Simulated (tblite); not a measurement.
**Run report: C₆H₉F₂N, relaxed scan**

- system: C₆H₉F₂N, SMILES CN1CC=C[C@H]1C(F)F
- method: GFN2-xTB relaxed scan under a harmonic restraint, gas phase (tblite 0.8.0)

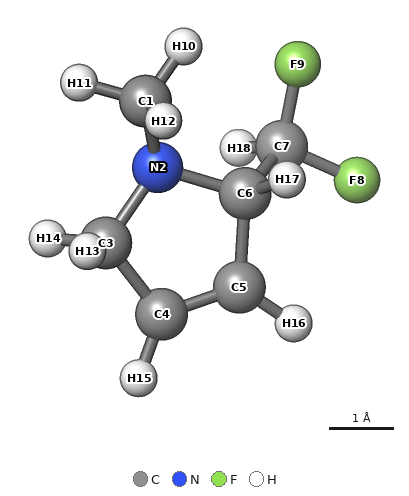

*The structure (ball-and-stick view, seen at a tilt; atoms are numbered from 1 in the order of the input).*

Bond lengths as drawn: C–C 1.32 to 1.53 Å, C–F 1.36 Å, C–H 1.07 to 1.10 Å and C–N 1.44 to 1.46 Å.

**Summary**

```csv
quantity,value
outcome,converged
hardware,"1 CPU thread, shared host"
wall time,0.98 s
peak memory,0.19 GiB
```

**Input file**
```
{"job": {"xc": "GFN2-xTB", "basis": "xTB", "coordinate": [["t", [5, 1, 2, 3], 1.0]], "kind": "drive"}, "charge": 0, "multiplicity": 1}
C     -0.978955     1.589643     0.642858
N     -0.558535     0.444756    -0.126987
C     -1.508246    -0.663582    -0.152579
C     -0.643762    -1.882631    -0.171159
C      0.621601    -1.562149     0.031078
C      0.762007    -0.075651     0.199324
C      1.798330     0.508605    -0.769323
F      2.986434    -0.134829    -0.655586
F      2.054979     1.808672    -0.482821
H     -0.237753     2.379624     0.539564
H     -1.926519     1.949380     0.244695
H     -1.109128     1.360481     1.712673
H     -2.164725    -0.671497     0.733020
H     -2.144779    -0.588149    -1.041148
H     -1.050243    -2.867747    -0.308531
H      1.471388    -2.216131     0.090296
H      1.092031     0.180434     1.222313
H      1.469208     0.450504    -1.816346
```

The first line tells a small driver script what to run in tblite; the rest is the geometry in Å.

Run as:
```bash
OMP_NUM_THREADS=1 python <driver script> task.json out
```

**What the program printed**
```
point  coordinate     E/eV
  0     -7.100     -811.07238
  1     -0.200     -811.06095
  2      6.600     -811.04578
  3     13.600     -811.02928
```

Hardware used: one thread of Arm Neoverse V1. The machine was shared with other jobs.
